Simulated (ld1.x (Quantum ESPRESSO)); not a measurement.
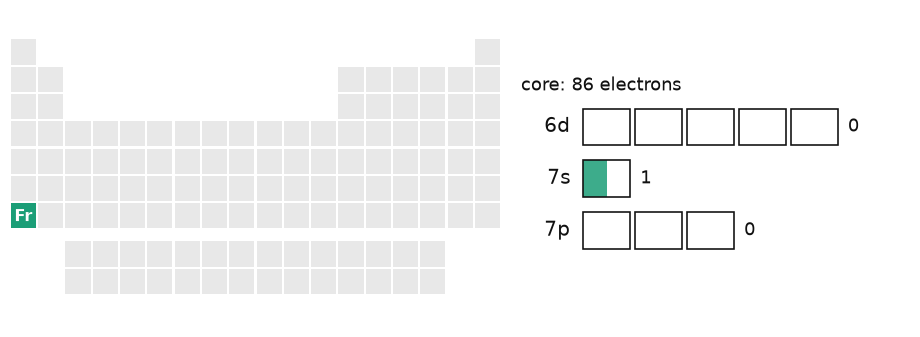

Figure 1. Left, the place of francium in the periodic table; right, the valence shells of the reference configuration: a box for each of the 2l + 1 orbitals, shaded by the share of the shell that is filled, with the electron count at the right.

Run report: Fr, pseudopotential generation (part 1 of 2)

Francium (Fr, Z = 87), core [Rn], reference valence 6d0 7s1 7p0, valence charge 1. Computed at this level: TM potential, LDA (PZ), fully relativistic, made with ld1.x (Quantum ESPRESSO) 7.5.

## The input
```
 &input
   title='Fr', zed=87., rel=2, dft='PZ', iswitch=3,
   config='[Rn] 6d0 7s1 7p0', rel_dist='average',
   nld=5, rlderiv=4.55, eminld=-2.0, emaxld=5.0, deld=0.02
 /
 &inputp
   pseudotype=2, tm=.true., lloc=2,
   nlcc=.true., rcore=3.10,
   file_pseudopw='Fr.UPF', file_wfcaegen='ae.wfc', file_wfcncgen='nc.wfc', file_beta='beta', file_chi='chi'
 /
3
7S  1  0   1.00   0.00  4.20  4.20  0.0
7P  2  1   0.00   0.00  3.65  3.65  0.0
6D  3  2   0.00   0.00  4.20  4.20  0.0
 &test
   configts(1)='6d0 7s1 7p0'
 /
```

## Input of the test run
```
 &input
   title='Fr', zed=87., rel=2, dft='PZ', iswitch=2,
   config='[Rn] 6d0 7s1 7p0', rel_dist='average'
 /
 &test
   file_pseudo='Fr.UPF', nconf=5,
   configts(1)='6d0 7s1 7p0',
   configts(2)='6d0 7s0.5 7p0',
   configts(3)='6d0 7s0 7p1',
   configts(4)='6d1 7s0 7p0',
   configts(5)='6d0.5 7s0.5 7p0'
 /
```

Run as:
```bash
ld1.x < Fr.in > Fr.out
```

## Log
```
     Program LD1 v.7.5
 classical turning point too close to mesh           7           0          -1
 classical turning point too close to mesh           7           1           1
 classical turning point too close to mesh           7           1          -2
     --------------------------- All-electron run ----------------------------

     Fr
     dirac relativistic calculation

     atomic number is 87.00
     dft =PZ   lsd =0 sic =0 latt =0  beta=0.20 tr2=1.0E-14
     Exchange-correlation= PZ
                           (   1   1   0   0   0   0   0)
     mesh =1287 r(mesh) = 100.39294 a.u. xmin = -7.00 dx = 0.01250
     1 Ry =  13.60569312 eV, c = 137.03599908

     n l j   nl                  e(Ry)          e(Ha)          e(eV)
     Spin orbit split results
     1 0 0.5 1S 1( 2.00)     -7433.2660     -3716.6330   -101134.7361
     2 0 0.5 2S 1( 2.00)     -1358.5260      -679.2630    -18483.6885
     2 1 0.5 2P 1( 2.00)     -1307.6569      -653.8285    -17791.5788
     2 1 1.5 2P 1( 4.00)     -1093.9814      -546.9907    -14884.3748
     3 0 0.5 3S 1( 2.00)      -335.0016      -167.5008     -4557.9294
     3 1 0.5 3P 1( 2.00)      -311.9278      -155.9639     -4243.9933
     3 1 1.5 3P 1( 4.00)      -263.4496      -131.7248     -3584.4141
     4 0 0.5 4S 1( 2.00)       -80.9622       -40.4811     -1101.5466
     4 1 0.5 4P 1( 2.00)       -70.7668       -35.3834      -962.8309
     4 1 1.5 4P 1( 4.00)       -58.4835       -29.2418      -795.7090
     3 2 1.5 3D 1( 4.00)      -226.1307      -113.0654     -3076.6654
     3 2 2.5 3D 1( 6.00)      -216.0255      -108.0127     -2939.1765
     5 0 0.5 5S 1( 2.00)       -16.2350        -8.1175      -220.8881
     5 1 0.5 5P 1( 2.00)       -12.4833        -6.2417      -169.8443
     5 1 1.5 5P 1( 4.00)        -9.8318        -4.9159      -133.7687
     4 2 1.5 4D 1( 4.00)       -42.0231       -21.0115      -571.7532
     4 2 2.5 4D 1( 6.00)       -39.7384       -19.8692      -540.6687
     6 0 0.5 6S 1( 2.00)        -2.0940        -1.0470       -28.4897
     5 2 1.5 5D 1( 4.00)        -4.4320        -2.2160       -60.3010
     5 2 2.5 5D 1( 6.00)        -4.0652        -2.0326       -55.3092
     4 3 2.5 4F 1( 6.00)       -18.1952        -9.0976      -247.5586
     4 3 3.5 4F 1( 8.00)       -17.6349        -8.8174      -239.9349
     6 1 0.5 6P 1( 2.00)        -1.1574        -0.5787       -15.7478
     6 1 1.5 6P 1( 4.00)        -0.8179        -0.4090       -11.1283
     6 2 1.5 6D 1( 0.00)        -0.0273        -0.0136        -0.3710
     6 2 2.5 6D 1( 0.00)        -0.0212        -0.0106        -0.2878
     7 0 0.5 7S 1( 1.00)        -0.1719        -0.0859        -2.3383
     7 1 0.5 7P 1( 0.00)        -0.0610        -0.0305        -0.8304
     7 1 1.5 7P 1( 0.00)        -0.0436        -0.0218        -0.5936
     Averaged results
     1 0     1S 1( 2.00)     -7433.2660     -3716.6330   -101134.7361
     2 0     2S 1( 2.00)     -1358.5260      -679.2630    -18483.6885
     2 1     2P 1( 6.00)     -1165.2066      -582.6033    -15853.4428
     3 0     3S 1( 2.00)      -335.0016      -167.5008     -4557.9294
     3 1     3P 1( 6.00)      -279.6090      -139.8045     -3804.2738
     4 0     4S 1( 2.00)       -80.9622       -40.4811     -1101.5466
     4 1     4P 1( 6.00)       -62.5779       -31.2890      -851.4163
     3 2     3D 1(10.00)      -220.0676      -110.0338     -2994.1720
     5 0     5S 1( 2.00)       -16.2350        -8.1175      -220.8881
     5 1     5P 1( 6.00)       -10.7157        -5.3578      -145.7939
     4 2     4D 1(10.00)       -40.6523       -20.3261      -553.1025
     6 0     6S 1( 2.00)        -2.0940        -1.0470       -28.4897
     5 2     5D 1(10.00)        -4.2119        -2.1060       -57.3059
     4 3     4F 1(14.00)       -17.8750        -8.9375      -243.2022
     6 1     6P 1( 6.00)        -0.9311        -0.4655       -12.6681
     6 2     6D 1( 0.00)        -0.0236        -0.0118        -0.3211
     7 0     7S 1( 1.00)        -0.1719        -0.0859        -2.3383
     7 1     7P 1( 0.00)        -0.0494        -0.0247        -0.6725

     final scf error:  8.5E-15 reached in  32 iterations

     Etot =  -48632.323570 Ry,  -24316.161785 Ha, -661676.470346 eV

     Ekin =   58012.966913 Ry,   29006.483456 Ha,  789306.624967 eV
     Encl = -124246.532887 Ry,  -62123.266444 Ha,-1690460.198063 eV
     Eh   =   18441.865150 Ry,    9220.932575 Ha,  250914.357845 eV
     Exc  =    -840.622745 Ry,    -420.311372 Ha,  -11437.255095 eV

     normalization and overlap integrals

     s(1S/1S) =  1.000000  <r> =   0.0148  <r2> =    0.0003  r(max) =   0.0090
     s(2S/2S) =  1.000000  <r> =   0.0615  <r2> =    0.0045  r(max) =   0.0528
     s(2P/2P) =  1.000000  <r> =   0.0501  <r2> =    0.0032  r(max) =   0.0386
     s(2P/2P) =  1.000000  <r> =   0.0597  <r2> =    0.0043  r(max) =   0.0466
     s(3S/3S) =  1.000000  <r> =   0.1599  <r2> =    0.0294  r(max) =   0.1491
     s(3P/3P) =  1.000000  <r> =   0.1507  <r2> =    0.0266  r(max) =   0.1383
     s(3P/3P) =  1.000000  <r> =   0.1680  <r2> =    0.0328  r(max) =   0.1548
     s(4S/4S) =  1.000000  <r> =   0.3501  <r2> =    0.1386  r(max) =   0.3317
     s(4P/4P) =  1.000000  <r> =   0.3496  <r2> =    0.1393  r(max) =   0.3276
     s(4P/4P) =  1.000000  <r> =   0.3853  <r2> =    0.1687  r(max) =   0.3621
     s(3D/3D) =  1.000000  <r> =   0.1453  <r2> =    0.0248  r(max) =   0.1205
     s(3D/3D) =  1.000000  <r> =   0.1505  <r2> =    0.0265  r(max) =   0.1236
     s(5S/5S) =  1.000000  <r> =   0.7499  <r2> =    0.6294  r(max) =   0.7023
     s(5P/5P) =  1.000000  <r> =   0.7886  <r2> =    0.6993  r(max) =   0.7291
     s(5P/5P) =  1.000000  <r> =   0.8721  <r2> =    0.8551  r(max) =   0.8058
     s(4D/4D) =  1.000000  <r> =   0.3852  <r2> =    0.1712  r(max) =   0.3531
     s(4D/4D) =  1.000000  <r> =   0.3962  <r2> =    0.1809  r(max) =   0.3621
     s(6S/6S) =  1.000000  <r> =   1.7625  <r2> =    3.4863  r(max) =   1.5826
     s(5D/5D) =  1.000000  <r> =   1.0171  <r2> =    1.1816  r(max) =   0.8906
     s(5D/5D) =  1.000000  <r> =   1.0503  <r2> =    1.2606  r(max) =   0.9246
     s(4F/4F) =  1.000000  <r> =   0.3945  <r2> =    0.1840  r(max) =   0.3116
     s(4F/4F) =  1.000000  <r> =   0.4002  <r2> =    0.1892  r(max) =   0.3156
     s(6P/6P) =  1.000000  <r> =   2.0524  <r2> =    4.7787  r(max) =   1.7711
     s(6P/6P) =  1.000000  <r> =   2.3570  <r2> =    6.3271  r(max) =   2.0069
     s(6D/6D) =  1.000000  <r> =   6.2633  <r2> =   49.6750  r(max) =   4.0922
     s(6D/6D) =  1.000000  <r> =   6.7623  <r2> =   57.8336  r(max) =   4.5795
     s(7S/7S) =  1.000000  <r> =   5.3892  <r2> =   33.0469  r(max) =   4.5226
     s(7P/7P) =  1.000000  <r> =   7.4786  <r2> =   64.1154  r(max) =   6.2594
     s(7P/7P) =  1.000000  <r> =   8.4686  <r2> =   82.1214  r(max) =   7.0929

     ------------------------ End of All-electron run ------------------------

     --------------------- Generating NC pseudopotential ---------------------

      Generating local pot.: lloc=2, j= 1.50, matching radius rcloc =   4.2000

      Generating local pot.: lloc=2, j= 2.50, matching radius rcloc =   4.2000

      Computing core charge for nlcc:

       r > 3.11 : true rho core
       r < 3.11 : rho core = a sin(br)/r    a=   0.99  b=   0.86

      Integrated core pseudo-charge :   4.68

     Fully relativistic calculation: |psi|^2

     Wfc 7S LC norm =  0.99998142 SC norm =  0.00001768 missing  0.00000090

     Wfc 7P LC norm =  0.99999118 SC norm =  0.00000863 missing  0.00000018

     Wfc 7P LC norm =  0.99999293 SC norm =  0.00000601 missing  0.00000106

      Wfc   7S  rcut= 4.196  Using Troullier-Martins method

      Wfc   7P  rcut= 3.611  Using Troullier-Martins method

      Wfc   7P  rcut= 3.611  Using Troullier-Martins method

     ------------------- End of pseudopotential generation -------------------

 classical turning point too close to mesh           7           0          -1
 classical turning point too close to mesh           7           1           1
 classical turning point too close to mesh           7           1          -2
     --------------------------- All-electron run ----------------------------

     Fr
     dirac relativistic calculation

     atomic number is 87.00
     dft =PZ   lsd =0 sic =0 latt =0  beta=0.20 tr2=1.0E-14
     Exchange-correlation= PZ
                           (   1   1   0   0   0   0   0)
     mesh =1287 r(mesh) = 100.39294 a.u. xmin = -7.00 dx = 0.01250
     1 Ry =  13.60569312 eV, c = 137.03599908

     n l j   nl                  e(Ry)          e(Ha)          e(eV)
     Spin orbit split results
     1 0 0.5 1S 1( 2.00)     -7433.2660     -3716.6330   -101134.7361
     2 0 0.5 2S 1( 2.00)     -1358.5260      -679.2630    -18483.6885
     2 1 0.5 2P 1( 2.00)     -1307.6569      -653.8285    -17791.5788
     2 1 1.5 2P 1( 4.00)     -1093.9814      -546.9907    -14884.3748
     3 0 0.5 3S 1( 2.00)      -335.0016      -167.5008     -4557.9294
     3 1 0.5 3P 1( 2.00)      -311.9278      -155.9639     -4243.9933
     3 1 1.5 3P 1( 4.00)      -263.4496      -131.7248     -3584.4141
     4 0 0.5 4S 1( 2.00)       -80.9622       -40.4811     -1101.5466
     4 1 0.5 4P 1( 2.00)       -70.7668       -35.3834      -962.8309
     4 1 1.5 4P 1( 4.00)       -58.4835       -29.2418      -795.7090
     3 2 1.5 3D 1( 4.00)      -226.1307      -113.0654     -3076.6654
     3 2 2.5 3D 1( 6.00)      -216.0255      -108.0127     -2939.1765
     5 0 0.5 5S 1( 2.00)       -16.2350        -8.1175      -220.8881
     5 1 0.5 5P 1( 2.00)       -12.4833        -6.2417      -169.8443
     5 1 1.5 5P 1( 4.00)        -9.8318        -4.9159      -133.7687
     4 2 1.5 4D 1( 4.00)       -42.0231       -21.0115      -571.7532
     4 2 2.5 4D 1( 6.00)       -39.7384       -19.8692      -540.6687
     6 0 0.5 6S 1( 2.00)        -2.0940        -1.0470       -28.4897
     5 2 1.5 5D 1( 4.00)        -4.4320        -2.2160       -60.3010
     5 2 2.5 5D 1( 6.00)        -4.0652        -2.0326       -55.3092
     4 3 2.5 4F 1( 6.00)       -18.1952        -9.0976      -247.5586
     4 3 3.5 4F 1( 8.00)       -17.6349        -8.8174      -239.9349
     6 1 0.5 6P 1( 2.00)        -1.1574        -0.5787       -15.7478
     6 1 1.5 6P 1( 4.00)        -0.8179        -0.4090       -11.1283
     6 2 1.5 6D 1( 0.00)        -0.0273        -0.0136        -0.3710
     6 2 2.5 6D 1( 0.00)        -0.0212        -0.0106        -0.2878
     7 0 0.5 7S 1( 1.00)        -0.1719        -0.0859        -2.3383
     7 1 0.5 7P 1( 0.00)        -0.0610        -0.0305        -0.8304
     7 1 1.5 7P 1( 0.00)        -0.0436        -0.0218        -0.5936
     Averaged results
     1 0     1S 1( 2.00)     -7433.2660     -3716.6330   -101134.7361
     2 0     2S 1( 2.00)     -1358.5260      -679.2630    -18483.6885
     2 1     2P 1( 6.00)     -1165.2066      -582.6033    -15853.4428
     3 0     3S 1( 2.00)      -335.0016      -167.5008     -4557.9294
     3 1     3P 1( 6.00)      -279.6090      -139.8045     -3804.2738
     4 0     4S 1( 2.00)       -80.9622       -40.4811     -1101.5466
     4 1     4P 1( 6.00)       -62.5779       -31.2890      -851.4163
     3 2     3D 1(10.00)      -220.0676      -110.0338     -2994.1720
     5 0     5S 1( 2.00)       -16.2350        -8.1175      -220.8881
     5 1     5P 1( 6.00)       -10.7157        -5.3578      -145.7939
     4 2     4D 1(10.00)       -40.6523       -20.3261      -553.1025
     6 0     6S 1( 2.00)        -2.0940        -1.0470       -28.4897
     5 2     5D 1(10.00)        -4.2119        -2.1060       -57.3059
     4 3     4F 1(14.00)       -17.8750        -8.9375      -243.2022
     6 1     6P 1( 6.00)        -0.9311        -0.4655       -12.6681
     6 2     6D 1( 0.00)        -0.0236        -0.0118        -0.3211
     7 0     7S 1( 1.00)        -0.1719        -0.0859        -2.3383
     7 1     7P 1( 0.00)        -0.0494        -0.0247        -0.6725

     final scf error:  8.5E-15 reached in  32 iterations

     Etot =  -48632.323570 Ry,  -24316.161785 Ha, -661676.470346 eV

     Ekin =   58012.966913 Ry,   29006.483456 Ha,  789306.624967 eV
     Encl = -124246.532887 Ry,  -62123.266444 Ha,-1690460.198063 eV
     Eh   =   18441.865150 Ry,    9220.932575 Ha,  250914.357845 eV
     Exc  =    -840.622745 Ry,    -420.311372 Ha,  -11437.255095 eV

     normalization and overlap integrals

     s(1S/1S) =  1.000000  <r> =   0.0148  <r2> =    0.0003  r(max) =   0.0090
     s(2S/2S) =  1.000000  <r> =   0.0615  <r2> =    0.0045  r(max) =   0.0528
     s(2P/2P) =  1.000000  <r> =   0.0501  <r2> =    0.0032  r(max) =   0.0386
     s(2P/2P) =  1.000000  <r> =   0.0597  <r2> =    0.0043  r(max) =   0.0466
     s(3S/3S) =  1.000000  <r> =   0.1599  <r2> =    0.0294  r(max) =   0.1491
     s(3P/3P) =  1.000000  <r> =   0.1507  <r2> =    0.0266  r(max) =   0.1383
     s(3P/3P) =  1.000000  <r> =   0.1680  <r2> =    0.0328  r(max) =   0.1548
     s(4S/4S) =  1.000000  <r> =   0.3501  <r2> =    0.1386  r(max) =   0.3317
     s(4P/4P) =  1.000000  <r> =   0.3496  <r2> =    0.1393  r(max) =   0.3276
     s(4P/4P) =  1.000000  <r> =   0.3853  <r2> =    0.1687  r(max) =   0.3621
     s(3D/3D) =  1.000000  <r> =   0.1453  <r2> =    0.0248  r(max) =   0.1205
     s(3D/3D) =  1.000000  <r> =   0.1505  <r2> =    0.0265  r(max) =   0.1236
     s(5S/5S) =  1.000000  <r> =   0.7499  <r2> =    0.6294  r(max) =   0.7023
     s(5P/5P) =  1.000000  <r> =   0.7886  <r2> =    0.6993  r(max) =   0.7291
     s(5P/5P) =  1.000000  <r> =   0.8721  <r2> =    0.8551  r(max) =   0.8058
     s(4D/4D) =  1.000000  <r> =   0.3852  <r2> =    0.1712  r(max) =   0.3531
     s(4D/4D) =  1.000000  <r> =   0.3962  <r2> =    0.1809  r(max) =   0.3621
     s(6S/6S) =  1.000000  <r> =   1.7625  <r2> =    3.4863  r(max) =   1.5826
     s(5D/5D) =  1.000000  <r> =   1.0171  <r2> =    1.1816  r(max) =   0.8906
     s(5D/5D) =  1.000000  <r> =   1.0503  <r2> =    1.2606  r(max) =   0.9246
     s(4F/4F) =  1.000000  <r> =   0.3945  <r2> =    0.1840  r(max) =   0.3116
     s(4F/4F) =  1.000000  <r> =   0.4002  <r2> =    0.1892  r(max) =   0.3156
     s(6P/6P) =  1.000000  <r> =   2.0524  <r2> =    4.7787  r(max) =   1.7711
     s(6P/6P) =  1.000000  <r> =   2.3570  <r2> =    6.3271  r(max) =   2.0069
     s(6D/6D) =  1.000000  <r> =   6.2633  <r2> =   49.6750  r(max) =   4.0922
     s(6D/6D) =  1.000000  <r> =   6.7623  <r2> =   57.8336  r(max) =   4.5795
     s(7S/7S) =  1.000000  <r> =   5.3892  <r2> =   33.0469  r(max) =   4.5226
     s(7P/7P) =  1.000000  <r> =   7.4786  <r2> =   64.1154  r(max) =   6.2594
     s(7P/7P) =  1.000000  <r> =   8.4686  <r2> =   82.1214  r(max) =   7.0929

     ------------------------ End of All-electron run ------------------------

     Computing logarithmic derivative in   4.55107
     Computing logarithmic derivative in   4.55107
     Computing the partial wave expansion
     R is outside the sphere for l=    0 j= 0.50
     R is outside the sphere for l=    1 j= 0.50
     R is outside the sphere for l=    1 j= 1.50
       no projector for channel:   2
       no projector for channel:   2

     ---------------------- Testing the pseudopotential ----------------------

     Fr
     dirac relativistic calculation

     atomic number is 87.00   valence charge is  1.00
     dft =PZ   lsd =0 sic =0 latt =0  beta=0.20 tr2=1.0E-14
     mesh =1287 r(mesh) = 100.39294 xmin = -7.00 dx = 0.01250

     n l  j  nl             e AE (Ry)       e PS (Ry)    De AE-PS (Ry)
     3 2 1.5 6D   1( 0.00)       -0.02727       -0.02346       -0.00381
     3 2 2.5 6D   1( 0.00)       -0.02115       -0.02346        0.00231
     1 0 0.5 7S   1( 1.00)       -0.17186       -0.17186        0.00000
     2 1 0.5 7P   1( 0.00)       -0.06103       -0.06103       -0.00000
     2 1 1.5 7P   1( 0.00)       -0.04363       -0.04363       -0.00000

     eps = 8.1E-16  iter =  4

     Etot =  -48632.323570 Ry,  -24316.161785 Ha, -661676.470346 eV
     Etotps =    -2.741014 Ry,      -1.370507 Ha,     -37.293399 eV

     Ekin =       0.096936 Ry,       0.048468 Ha,       1.318879 eV
     Encl =      -0.447940 Ry,      -0.223970 Ha,      -6.094540 eV
     Ehrt =       0.167129 Ry,       0.083565 Ha,       2.273910 eV
     Ecxc =      -2.682717 Ry,      -1.341358 Ha,     -36.500222 eV
     (Ecc =      -2.429603 Ry,      -1.214801 Ha,     -33.056430 eV)
     Epseu=       0.125578 Ry,       0.062789 Ha,       1.708573 eV

     ---------------------- End of pseudopotential test ----------------------
```

## Output of the test run (extracts)
```
     ---------------------- Testing the pseudopotential ----------------------

     Fr
     dirac relativistic calculation

     atomic number is 87.00   valence charge is  1.00
     dft =PZ   lsd =0 sic =0 latt =0  beta=0.20 tr2=1.0E-14
     mesh =1287 r(mesh) = 100.39294 xmin = -7.00 dx = 0.01250

     n l  j  nl             e AE (Ry)       e PS (Ry)    De AE-PS (Ry)
     3 2 1.5 6D   1( 0.00)       -0.02727       -0.02346       -0.00381
     3 2 2.5 6D   1( 0.00)       -0.02115       -0.02346        0.00231
     1 0 0.5 7S   1( 1.00)       -0.17186       -0.17186        0.00000
     2 1 0.5 7P   1( 0.00)       -0.06103       -0.06103       -0.00000
     2 1 1.5 7P   1( 0.00)       -0.04363       -0.04363       -0.00000

     eps = 1.8E-15  iter =  4

     Etot =  -48632.323570 Ry,  -24316.161785 Ha, -661676.470350 eV
     Etotps =    -2.741014 Ry,      -1.370507 Ha,     -37.293399 eV

     Ekin =       0.096936 Ry,       0.048468 Ha,       1.318882 eV
     Encl =      -0.447940 Ry,      -0.223970 Ha,      -6.094537 eV
     Ehrt =       0.167129 Ry,       0.083565 Ha,       2.273909 eV
     Ecxc =      -2.682717 Ry,      -1.341358 Ha,     -36.500220 eV
     (Ecc =      -2.429603 Ry,      -1.214801 Ha,     -33.056430 eV)
     Epseu=       0.125577 Ry,       0.062789 Ha,       1.708567 eV

     ---------------------- End of pseudopotential test ----------------------

     ---------------------- Testing the pseudopotential ----------------------

     Fr
     dirac relativistic calculation

     atomic number is 87.00   valence charge is  1.00
     dft =PZ   lsd =0 sic =0 latt =0  beta=0.20 tr2=1.0E-14
     mesh =1287 r(mesh) = 100.39294 xmin = -7.00 dx = 0.01250

     n l  j  nl             e AE (Ry)       e PS (Ry)    De AE-PS (Ry)
     3 2 1.5 6D   1( 0.00)       -0.16437       -0.10102       -0.06335  !
     3 2 2.5 6D   1( 0.00)       -0.15340       -0.10102       -0.05238  !
     1 0 0.5 7S   1( 0.50)       -0.30827       -0.30827        0.00000
     2 1 0.5 7P   1( 0.00)       -0.17194       -0.22352        0.05158  !
     2 1 1.5 7P   1( 0.00)       -0.14481       -0.14481        0.00000

     eps = 3.4E-31  iter =  3

     Etot =  -48632.203923 Ry,  -24316.101961 Ha, -661674.842467 eV
     Etotps =    -2.583737 Ry,      -1.291868 Ha,     -35.153527 eV
     dEtot_ae =       0.119647 Ry
     dEtot_ps =       0.157278 Ry,   Delta E=      -0.037631 Ry

     Ekin =      -0.154134 Ry,      -0.077067 Ha,      -2.097097 eV
     Encl =       0.000000 Ry,       0.000000 Ha,       0.000000 eV
     Ehrt =       0.000000 Ry,       0.000000 Ha,       0.000000 eV
     Ecxc =      -2.429603 Ry,      -1.214801 Ha,     -33.056430 eV
     (Ecc =      -2.429603 Ry,      -1.214801 Ha,     -33.056430 eV)

     ---------------------- End of pseudopotential test ----------------------
```

(Continued in part 2.) Outcome of the run: generated, with a ghost state.

Time and hardware: the run behind this took 1.6 s of wall time on one thread (processor not recorded).
